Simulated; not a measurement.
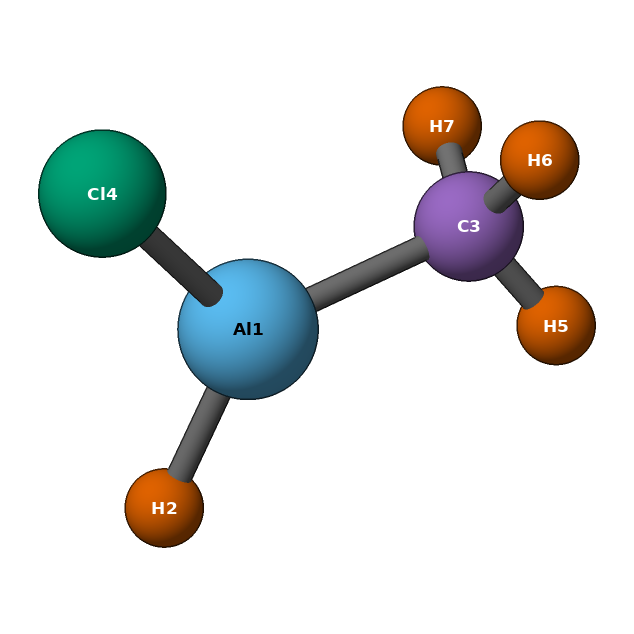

The questions are on Mulliken charges. The geometry was computed by an optimisation with PBE0-D4/def2-TZVP. Properties computed with RKS PBE0-D4/def2-TZVP.

**Which atom carries the highest charge (most positive or least negative)?**

Al1 (0.53 e).

**And the lowest?**

C3 (−0.60 e).

List the Mulliken charges.

```json
{"atom": "Al1", "value (e)": "0.53"}
{"atom": "H2", "value (e)": "−0.09"}
{"atom": "C3", "value (e)": "−0.60"}
{"atom": "Cl4", "value (e)": "−0.28"}
{"atom": "H5", "value (e)": "0.15"}
{"atom": "H6", "value (e)": "0.15"}
{"atom": "H7", "value (e)": "0.15"}
```

Mulliken values depend strongly on the basis set and can even reverse the polarity of a bond.

Time and hardware: the PBE0-D4/def2-TZVP vibrational analysis behind this (7 atoms in its input) needed 88 s of wall time on 4 threads of Intel Xeon at 2.5 GHz. The host was shared, and the program was a development build.
